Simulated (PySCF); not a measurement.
Excited-state calculation, with input and output: C3H6OSi

System: C3H6OSi.
Method: TDDFT PBE0/def2-SVPD, vertical, gas phase, core orbitals frozen in the response (PySCF 2.14.0).

The geometry comes from this level: GFN2-xTB.

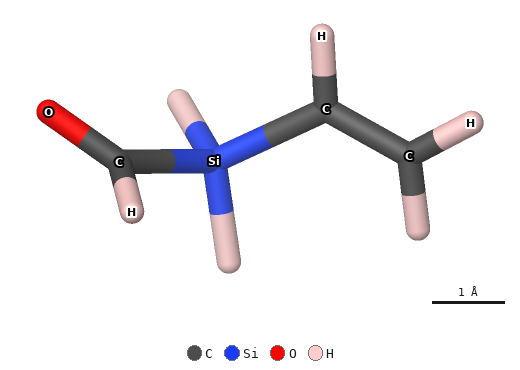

Figure 1. The structure (stick view, seen at a tilt). Bond lengths as drawn: C–C 1.33 Å, C–H 1.08 to 1.11 Å, C–O 1.20 Å, C–Si 1.88 to 1.92 Å and H–Si 1.46 to 1.47 Å.

Key numbers:

```tsv
quantity	value
outcome	converged
total energy	−482.019166 hartree
HOMO	−6.96 eV
LUMO	−1.67 eV
dipole moment	2.95 D
mean polarisability	67.95 a.u.
lowest singlet excitation	3.17 eV
hardware	1 CPU thread, shared host
wall time	17 s
peak memory	0.67 GiB
```

Input file:
```
{"job": {"kind": "uv", "xc": "PBE0", "basis": "def2-SVPD", "nstates": 6, "ntriplets": 2}, "charge": 0, "multiplicity": 1}
C     -1.781048     0.772480    -0.713148
C     -1.067146     0.060991     0.147093
Si     0.562218    -0.798040    -0.246331
C      1.877634     0.031591     0.886107
O      2.434914    -0.520623     1.799720
H     -1.467466     0.907772    -1.735455
H     -2.710671     1.249158    -0.441071
H     -1.442555    -0.038855     1.160125
H      0.973697    -0.536956    -1.628608
H      0.505126    -2.223436     0.069517
H      2.120721     1.098589     0.676087
```

The first line tells a small driver script what to run in PySCF; the rest is the geometry in Å.

Launched with:
```bash
OMP_NUM_THREADS=1 python <driver script> task.json out
```

Output:
```
coarse grid: 9688 points
cycle   1  E = -481.8410465315  dE =  4.193e-01  |g| = 7.032e-01  |ddm| = 4.141e+00
cycle   2  E = -481.4525026759  dE =  3.885e-01  |g| = 1.547e+00  |ddm| = 2.036e+00
cycle   3  E = -481.9459138166  dE = -4.934e-01  |g| = 1.130e-01  |ddm| = 1.486e+00
cycle   4  E = -481.9485496859  dE = -2.636e-03  |g| = 5.894e-02  |ddm| = 2.024e-01
cycle   5  E = -481.9494146211  dE = -8.649e-04  |g| = 1.420e-02  |ddm| = 7.646e-02
cycle   6  E = -481.9494596884  dE = -4.507e-05  |g| = 5.392e-03  |ddm| = 1.915e-02
cycle   7  E = -481.9494669154  dE = -7.227e-06  |g| = 1.195e-03  |ddm| = 6.689e-03
final grid: 88992 points
cycle   8  E = -482.0191420965  dE = -1.173e-06  |g| = 1.071e-02  |ddm| = 6.152e-02
cycle   9  E = -482.0190778222  dE =  6.427e-05  |g| = 2.098e-02  |ddm| = 2.481e-02
cycle  10  E = -482.0191653533  dE = -8.753e-05  |g| = 1.990e-03  |ddm| = 1.610e-02
cycle  11  E = -482.0191663506  dE = -9.973e-07  |g| = 1.494e-04  |ddm| = 2.249e-03
cycle  12  E = -482.0191663549  dE = -4.265e-09  |g| = 1.002e-04  |ddm| = 3.834e-04
cycle  13  E = -482.0191663575  dE = -2.595e-09  |g| = 2.686e-05  |ddm| = 1.376e-04
cycle  14  E = -482.0191663577  dE = -2.037e-10  |g| = 7.085e-06  |ddm| = 4.242e-05
```

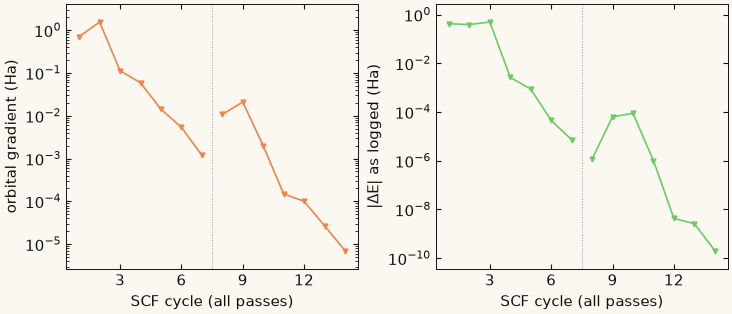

Figure 2. Convergence of the self-consistent field: orbital gradient and size of the energy change against the SCF cycle. The dotted line marks the change from a coarse to the final integration grid. The first 7 cycles use a coarse grid, the final grid takes over at cycle 8, and the field converges after 14 cycles in all.

```
converged SCF energy = -482.0191663577

Static polarisability (au): isotropic 67.950, principal 56.645 58.474 88.731

Singlet excitations
state   eV       nm        f      main configurations
  1   3.1725    390.8   0.00249   H->L 0.94
  2   5.3699    230.9   0.04995   H->L+1 0.94
  3   5.8385    212.4   0.03660   H-1->L 0.93
  4   6.3664    194.7   0.00679   H-2->L 0.49, H->L+3 0.21, H->L+2 0.18
  5   6.4861    191.2   0.04062   H->L+3 0.55, H-2->L 0.33
  6   6.5916    188.1   0.00444   H->L+2 0.53, H->L+3 0.21, H->L+4 0.18

Triplet excitations (Tamm-Dancoff, eV): 2.4497 4.2101
```

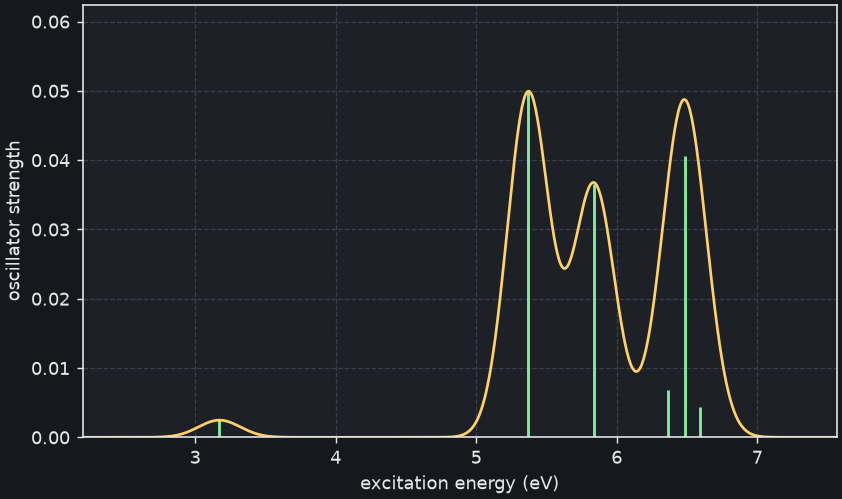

Figure 3. Computed excitations as sticks (degenerate states added up, dark ones marked on the axis), with a Gaussian envelope of 0.35 eV full width at half maximum, scaled to the tallest. Of the 6 states the lowest lies at 3.17 eV (f = 0.002); the strongest line is at 5.37 eV, or 231 nm (f = 0.050).

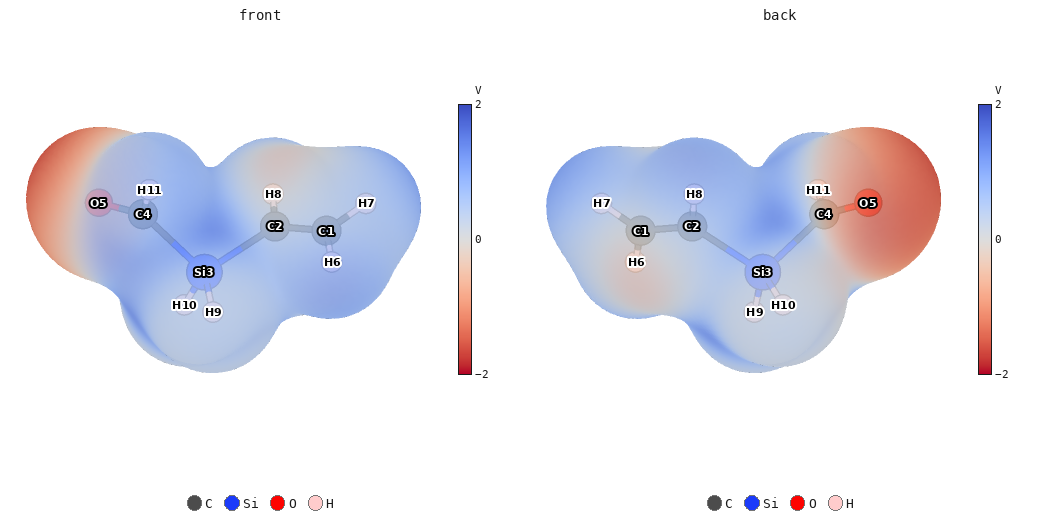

Figure 4. The electrostatic potential painted on the density surface at 0.002 e/bohr³, seen face on and from behind; red is negative and blue positive.

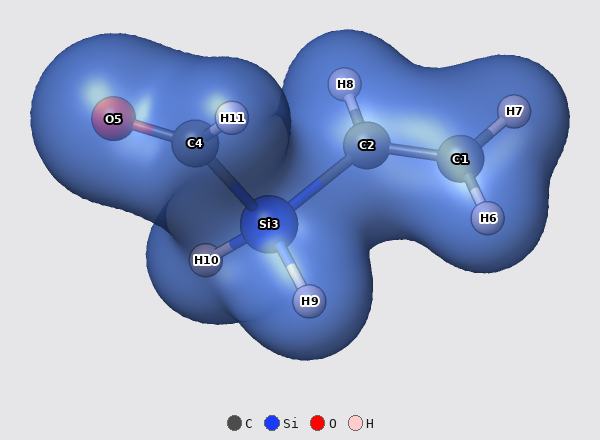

Figure 5. Isosurface of the electron density at 0.1 e/Å³ (blue), seen at a tilt. At this value the surface is in one piece. On the grid the lowest density along these lines, outside the cores, is 2.8 e/Å³ (C–O, 1.20 Å), 2.3 e/Å³ (C–C, 1.33 Å), 0.78 e/Å³ (C–Si, 1.88 Å) and 1.9 e/Å³ (C–H, 1.08 Å).

Hardware: one thread of AMD EPYC 7B13. The machine was shared with other jobs.
